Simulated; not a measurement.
## Run report: Mg3Cd5O8, single-point calculation

The run: single-point calculation of Mg3Cd5O8 (R-3m, 16 atoms in the cell). Method and program: DFT PBEsol, scalar-relativistic, plane waves, PAW, no spin polarisation.

The structure was built on a prototype by a generator; it need not be a known phase.

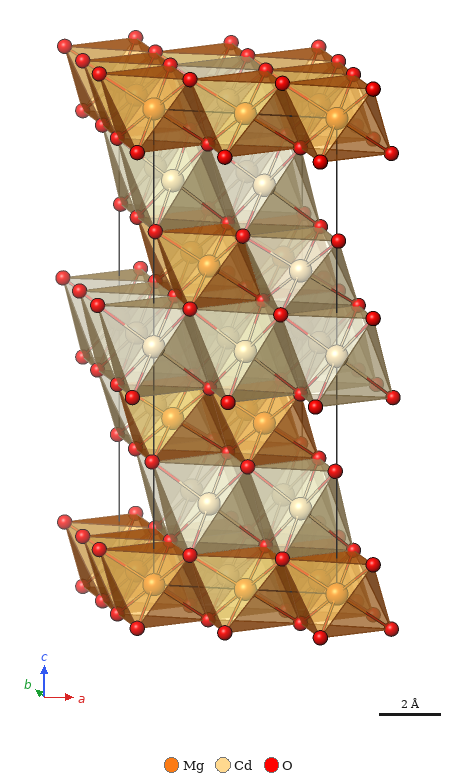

*The input geometry (polyhedral view of the cell 3 times as large as that of the calculation, set on its symmetry axes, seen slightly off an axis; polyhedra are completed across the faces of the cell).*

The input
```yaml
crystal:
  lattice:
    - [-4.5219910205, 4.5219910205, 0.0]
    - [-4.5219910205, 0.0, 4.5219910205]
    - [0.0269863959, 4.5489774164, 4.5489774164]
  atoms:
    - { symbol: Mg, position: [0.0, 0.0, 0.0] }
    - { symbol: Mg, position: [0.5, 0.0, 0.0] }
    - { symbol: Mg, position: [0.0, 0.5, 0.0] }
    - { symbol: Cd, position: [0.0, 0.0, 0.5] }
    - { symbol: Cd, position: [0.5, 0.5, 0.0] }
    - { symbol: Cd, position: [0.5, 0.0, 0.5] }
    - { symbol: Cd, position: [0.0, 0.5, 0.5] }
    - { symbol: Cd, position: [0.5, 0.5, 0.5] }
    - { symbol: O, position: [0.7499663504, 0.7499663504, 0.7720367195] }
    - { symbol: O, position: [0.2280305797, 0.7499663504, 0.7720367195] }
    - { symbol: O, position: [0.7499663504, 0.2280305797, 0.7720367195] }
    - { symbol: O, position: [0.7588727421, 0.7588727421, 0.2233817737] }
    - { symbol: O, position: [0.2411272579, 0.2411272579, 0.7766182263] }
    - { symbol: O, position: [0.2500336496, 0.7719694203, 0.2279632805] }
    - { symbol: O, position: [0.7719694203, 0.2500336496, 0.2279632805] }
    - { symbol: O, position: [0.2500336496, 0.2500336496, 0.2279632805] }
basis:
  ecutwfc: 420
kpoints:
  mp_grid: { grid: [9, 9, 9] }
  band_path: { path: [VBM, CBM], npoints: 2 }
hamiltonian:
  xc: pbesol
scf:
  occupations: { method: gaussian, width: 0.01 }
output:
  forces: true
  stress: true
  eigenvalues: true
```

Command:
```bash
dft run input.yaml --threads 4 --pin off --max-ram 10240MiB --backend cpu --events-out ev --progress --plain --runs-dir out
```

Output
```
Engine: dft, x86_64-unknown-linux-gnu
Pseudopotentials: kind: paw
Pseudopotential: Mg, paw, valence charge 10, recommended cutoff 420 eV (normal), Mg.paw
Pseudopotential: Cd, paw, valence charge 20, recommended cutoff 420 eV (normal), Cd.paw
Pseudopotential: O, paw, valence charge 6, recommended cutoff 420 eV (normal), O.paw
Functional definition: PBEsol
  exchange = pbesol_x
  correlation = pbesol_c
Crystal: 16 atoms, lattice volume = 186.590 Å³
Basis set: ecut = 420 eV, 3695 PW (Γ), exchange–correlation on 90×90×90 points (8 copies of the dense FFT grid, shifted against one another)
Bands: 107, of which v1, the nominal top of the filled ones, is band 89 counted from 1 (88 counted from 0)
Symmetry: 12 space group operations
Space group: R-3m (ITA 166), of the structure as read, at distance tolerance 5.7e-5 Å
k-points: 85 of 729
Non-local potential: Mg, projectors of the file, l = 0: 3, l = 1: 2, l = 2: 1
Non-local potential: Cd, projectors of the file, l = 0: 3, l = 1: 2, l = 2: 2, l = 3: 1
Non-local potential: O, projectors of the file, l = 0: 2, l = 1: 2, l = 2: 1
PAW form: soft (Blöchl's): semilocal exchange-correlation on the pseudo side does not see the compensation charge
PAW frozen core: Mg, regenerated for the run's functional, and the local potential with it (the file was generated under x = pbe(κ = 0.804, μ = 0.2195149727645171), c = pbe(β = 0.06672455060314922))
PAW frozen core: Cd, regenerated for the run's functional, and the local potential with it (the file was generated under x = pbe(κ = 0.804, μ = 0.2195149727645171), c = pbe(β = 0.06672455060314922))
PAW frozen core: O, regenerated for the run's functional, and the local potential with it (the file was generated under x = pbe(κ = 0.804, μ = 0.2195149727645171), c = pbe(β = 0.06672455060314922))
PAW one-centre angular grid: Mg, 110 points (default); XC on 64 Gauss nodes
PAW one-centre angular grid: Cd, 590 points (default); XC on 64 Gauss nodes
PAW one-centre angular grid: O, 110 points (default); XC on 64 Gauss nodes
Initial density: superposition of atomic densities (neutral atoms: chi_scale 0, normalization atom), corrected by the library's trained network
Initial wavefunctions: pseudopotential atomic-orbital guess
Functional: x = pbesol(κ = 0.804, μ = 0.12345679012345678), c = pbesol(β = 0.046)
SCF iter   1: F=—  HF=-51149.211495 eV  |F-HF|=—  |Δ(HF+E_count)|=         —  Δρ=1.53e-2  dr2=3.72e-1  ethr=1.77e-3  ⟨swp⟩=6.0  Hψ=31610  notcnv=0  defer=47
preconditioner: auto → Resta (q_TF=auto, 2.707 Å⁻¹)  ε∞=5.4  [insulator: Δε(μ)=0.045 eV  Ē_g=13.881 eV  σ=0.010 eV  W_gap=1.00  n_scr=58 (ndim 8)  ℏωp=29.0 eV  f_vac=0.000  D(μ)=0.00/eV (n_scr^D=0)  ε∞_Penn≈5.4]
SCF iter   2: F=—  HF=-51149.127950 eV  |F-HF|=—  |Δ(HF+E_count)|=   8.35e-2  Δρ=5.92e-3  dr2=6.82e-2  ethr=2.09e-4  ⟨swp⟩=2.0  Hψ=11303  notcnv=0  defer=927
SCF iter   3: F=—  HF=-51149.111795 eV  |F-HF|=—  |Δ(HF+E_count)|=   1.62e-2  Δρ=1.07e-3  dr2=1.35e-3  ethr=3.83e-5  ⟨swp⟩=2.2  Hψ=13552  notcnv=0  defer=927
SCF iter   4: F=—  HF=-51149.111544 eV  |F-HF|=—  |Δ(HF+E_count)|=   2.51e-4  Δρ=2.89e-4  dr2=1.58e-4  ethr=7.59e-7  ⟨swp⟩=2.0  Hψ=13165  notcnv=0  defer=927
SCF iter   5: F=—  HF=-51149.111502 eV  |F-HF|=—  |Δ(HF+E_count)|=   4.26e-5  Δρ=6.41e-5  dr2=5.02e-6  ethr=8.88e-8  ⟨swp⟩=2.0  Hψ=12340  notcnv=0  defer=927
SCF iter   6: F=—  HF=-51149.111678 eV  |F-HF|=—  |Δ(HF+E_count)|=   1.76e-4  Δρ=2.22e-5  dr2=6.21e-7  ethr=2.82e-9  ⟨swp⟩=2.0  Hψ=14990  notcnv=0  defer=927
SCF iter   7: F=-51149.111677 eV  HF=-51149.111677 eV  |F-HF|=8.95e-9  |Δ(HF+E_count)|=   1.11e-7  Δρ=3.28e-6  dr2=1.64e-8  ethr=5.62e-11  ⟨swp⟩=9.2  Hψ=40949  notcnv=0
SCF 1 converged in 7 iterations: F = -51149.111677 eV  dr2 = 1.64e-8
  greatest PAW one-centre occupation: 1.000 electrons in one spin orbital (limit 2), on the Cd atom at site 3 (counted from 0), in its partial waves of l = 0
```

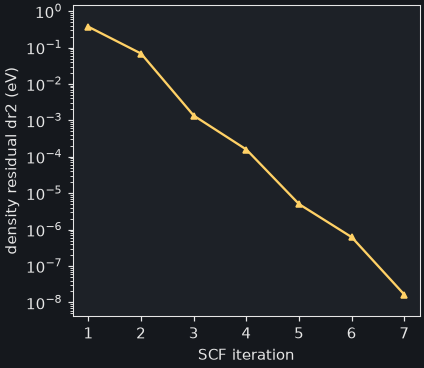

*Convergence of the self-consistent field: density residual dr2 against the SCF iteration.*

The residual falls at every step.

```
NSCF: frozen V_eff on 32 k-points
NSCF: frozen V_eff on 32 k-points
NSCF: frozen V_eff on 32 k-points
NSCF: frozen V_eff on 32 k-points
NSCF: frozen V_eff on 15 k-points
NSCF: frozen V_eff on 3 k-points
NSCF: frozen V_eff on 3 k-points
NSCF: frozen V_eff on 3 k-points
NSCF: frozen V_eff on 3 k-points
NSCF: frozen V_eff on 3 k-points
NSCF: frozen V_eff on 3 k-points
SCF converged after 7 iterations
Free energy (F): -51149.111677 eV
Harris-Foulkes:  -51149.111677 eV  (|F-HF|=8.95e-9)
Internal energy: -51149.111677 eV  (E = F + TS)
E sigma→0 (E₀):  -51149.111677 eV
Fermi energy:    11.924037 eV
--- Per-component energies (eV) ---
  E_band       = -2680.074812
  E_kinetic    = 4157.791728
  E_local      = -20514.923523  (includes V_loc(G=0)·N_el)
  E_nonlocal   = 868.010518
  E_hartree    = 8928.579409
  E_xc         = -1550.246739
  E_vxc        = -1970.526626  (∫ρ·V_xc dr)
  E_paw        = -22139.975293  (= ΣΔE_a)
  E_vpaw       = -3077.601842  (= ΣTr[D̂ρ^β])
  E_aug_tail   = 0.019198  (compensation charges beyond the density's cutoff)
  E_ewald      = -20900.535662
  E_core_change = 2.168689  (= ΣΔE_core)
  E_smearing   = -0.000000  (= −TS)
  E_closure    = 0.000000  (closes the sum)
  Σ components = -51149.111677   (vs F -51149.111677, Δ=0.00e0)
--- Forces (eV/Å), atoms counted from 1 ---
  atom   1  Mg    -0.00000000     0.00000000     0.00000000
  atom   2  Mg    -0.00000000     0.00000000     0.00000000
  atom   3  Mg    -0.00000000    -0.00000000     0.00000000
  atom   4  Cd     0.00000000     0.00000000     0.00000000
  atom   5  Cd    -0.00000000     0.00000000     0.00000000
  atom   6  Cd    -0.00000000     0.00000000     0.00000000
  atom   7  Cd    -0.00000000     0.00000000     0.00000000
  atom   8  Cd    -0.00000000     0.00000000     0.00000000
  atom   9  O     -0.00165836    -0.00348108    -0.00348108
  atom  10  O     -0.00348108    -0.00165836    -0.00348108
  atom  11  O     -0.00348108    -0.00348108    -0.00165836
  atom  12  O      0.00373070     0.00373070     0.00373070
  atom  13  O     -0.00373070    -0.00373070    -0.00373070
  atom  14  O      0.00348108     0.00348108     0.00165836
  atom  15  O      0.00348108     0.00165836     0.00348108
  atom  16  O      0.00165836     0.00348108     0.00348108
  max |Σ_I F_I| component: 3.47e-18 eV/Å
--- Stress (GPa, compression-positive) ---
       -0.011528      -0.011073      -0.011073
       -0.011073      -0.011528      -0.011073
       -0.011073      -0.011073      -0.011528
  P = ⅓ Tr σ = -0.0115 GPa (-0.115 kbar)
--- Band table (eV; the first three rows and the last of 85) ---
  k-point 0: bands = ["-89.0933", "-89.0923", "-89.0923", "-88.5425", "-88.5133", "-61.5829", "-61.5813", "-61.5813", "-50.2562", "-50.2413", "-50.2413", "-50.2252", "-50.2252", "-50.2199", "-50.1940", "-50.1915", "-50.1915", "-49.7024", "-49.7024", "-49.6869", "-49.6380", "-49.6351", "-49.6351", "-28.5522", "-28.5459", "-28.5459", "-28.5373", "-28.5373", "-28.5312", "-28.5252", "-28.5074", "-28.5074", "-6.0925", "-5.1785", "-5.1785", "-5.1273", "-5.1022", "-5.1022", "-5.0636", "-5.0600", "3.6606", "3.8341", "3.8368", "3.8368", "4.1251", "4.1251", "4.3056", "4.3056", "4.3697", "4.4770", "4.4770", "4.5386", "4.6574", "4.6574", "4.9160", "4.9160", "5.0600", "5.2245", "5.2493", "5.3804", "5.3804", "5.5270", "5.5270", "5.8126", "5.8126", "6.8562", "6.8677", "6.8677", "6.8836", "7.2478", "7.5818", "7.5818", "9.0838", "9.1256", "9.1256", "9.1500", "9.1500", "9.1816", "10.1583", "10.2567", "10.2567", "10.6101", "10.6101", "10.6546", "10.8478", "10.8478", "10.9975", "11.8376", "11.8376", "12.0101", "15.8360", "16.1486", "16.2242", "16.2242", "16.2281", "16.2281", "16.5211", "19.6089", "20.5673", "20.5673", "20.6517", "21.1695", "21.1695", "21.6561", "21.7529", "21.7529", "22.1198"]
  k-point 1: bands = ["-89.0933", "-89.0923", "-89.0923", "-88.5425", "-88.5133", "-61.5829", "-61.5813", "-61.5813", "-50.2561", "-50.2413", "-50.2413", "-50.2252", "-50.2252", "-50.2199", "-50.1940", "-50.1914", "-50.1914", "-49.7024", "-49.7024", "-49.6869", "-49.6380", "-49.6351", "-49.6351", "-28.5522", "-28.5459", "-28.5459", "-28.5373", "-28.5373", "-28.5312", "-28.5252", "-28.5074", "-28.5074", "-6.0674", "-5.1826", "-5.1826", "-5.1585", "-5.0985", "-5.0985", "-5.0958", "-5.0294", "3.6898", "3.8586", "3.8586", "3.8688", "4.1472", "4.1472", "4.3112", "4.3112", "4.3487", "4.4658", "4.4658", "4.5358", "4.6695", "4.6695", "4.9182", "4.9182", "5.0766", "5.2164", "5.2245", "5.3667", "5.3667", "5.4956", "5.4956", "5.7191", "5.7191", "6.7332", "6.9861", "6.9861", "7.0895", "7.2637", "7.5874", "7.5874", "9.0317", "9.1086", "9.1086", "9.1958", "9.1958", "9.2164", "9.8588", "10.2287", "10.2287", "10.6165", "10.6315", "10.6315", "10.7704", "10.7704", "10.8779", "11.7402", "11.7402", "12.3320", "15.8701", "16.2371", "16.2507", "16.2507", "16.4409", "16.4409", "16.6282", "19.5771", "20.5484", "20.5484", "20.6918", "21.1553", "21.1553", "21.6399", "21.7316", "21.7316", "22.0832"]
  k-point 2: bands = ["-89.0933", "-89.0923", "-89.0923", "-88.5425", "-88.5133", "-61.5829", "-61.5813", "-61.5813", "-50.2561", "-50.2413", "-50.2413", "-50.2252", "-50.2252", "-50.2199", "-50.1939", "-50.1914", "-50.1914", "-49.7024", "-49.7024", "-49.6870", "-49.6380", "-49.6351", "-49.6351", "-28.5523", "-28.5459", "-28.5459", "-28.5373", "-28.5373", "-28.5312", "-28.5252", "-28.5074", "-28.5074", "-5.9949", "-5.2339", "-5.1920", "-5.1920", "-5.1496", "-5.0904", "-5.0904", "-4.9920", "3.7661", "3.9125", "3.9125", "3.9594", "4.2058", "4.2058", "4.2990", "4.3255", "4.3255", "4.4473", "4.4473", "4.5288", "4.7110", "4.7110", "4.9237", "4.9237", "5.0908", "5.1679", "5.2245", "5.2825", "5.2825", "5.4306", "5.4306", "5.5467", "5.5467", "6.6526", "7.2199", "7.2199", "7.3032", "7.3921", "7.6256", "7.6256", "8.9217", "9.0111", "9.0111", "9.2745", "9.3131", "9.3837", "9.3837", "10.1668", "10.1668", "10.5099", "10.5472", "10.5472", "10.5601", "10.6918", "10.6918", "11.4932", "11.4932", "12.9905", "15.8295", "16.4293", "16.4293", "16.4908", "16.8732", "16.8732", "16.9688", "19.5089", "20.5012", "20.5012", "20.8260", "21.0920", "21.0920", "21.5946", "21.6707", "21.6707", "21.9112"]
  k-point 84: bands = ["-89.0928", "-89.0928", "-89.0923", "-88.5425", "-88.5133", "-61.5821", "-61.5821", "-61.5813", "-50.2480", "-50.2480", "-50.2395", "-50.2268", "-50.2231", "-50.2231", "-50.1927", "-50.1927", "-50.1915", "-49.7025", "-49.7025", "-49.6870", "-49.6380", "-49.6351", "-49.6351", "-28.5488", "-28.5487", "-28.5459", "-28.5357", "-28.5314", "-28.5314", "-28.5194", "-28.5194", "-28.5091", "-5.5893", "-5.5052", "-5.4277", "-5.2093", "-5.1411", "-5.0774", "-5.0304", "-5.0142", "4.1343", "4.1675", "4.2173", "4.2467", "4.2845", "4.3231", "4.3978", "4.4441", "4.4740", "4.4984", "4.5146", "4.5427", "4.6360", "4.6453", "4.6751", "4.7183", "4.8000", "5.0022", "5.0101", "5.0363", "5.1286", "5.1505", "5.1977", "5.3687", "5.4691", "7.0908", "7.4744", "7.5048", "7.7375", "7.8351", "8.1141", "8.3120", "8.4417", "8.5301", "8.6762", "8.8362", "8.8641", "9.4189", "9.7080", "9.7679", "9.9756", "9.9800", "10.0346", "10.1657", "10.3056", "10.5016", "10.6006", "10.8789", "11.1309", "14.9847", "15.1626", "15.7781", "17.4768", "17.8327", "18.5176", "18.7864", "19.0381", "19.1517", "20.0487", "20.5098", "20.8209", "20.9386", "21.0169", "21.2636", "21.3508", "21.5619", "22.0107"]
```

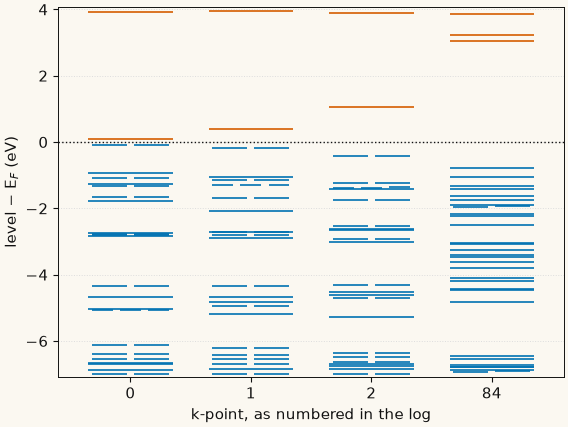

*Kohn–Sham levels near the Fermi level (dotted) at the few k-points that the log prints; levels within 0.02 eV of each other stand side by side.*

Among these points the highest filled and lowest empty levels are 0.17 eV apart, which is the gap on the mesh.

Key numbers

```csv
quantity,value
outcome,converged
space group (tolerance 0.01 Å),R-3m (166)
electrons treated,178
free energy,−51149.1117 eV
Fermi energy,11.924 eV
gap on the k-point mesh,0.17 eV
gap on the band path,0.17 eV
pressure,−0.01 GPa
largest force (length of the vector),0.006 eV/Å
hardware,"4 threads of Intel Xeon (Granite Rapids), 32 GiB of memory available, shared host"
wall time,26 s (CPU time 100 s)
peak memory,1.5 GiB
```
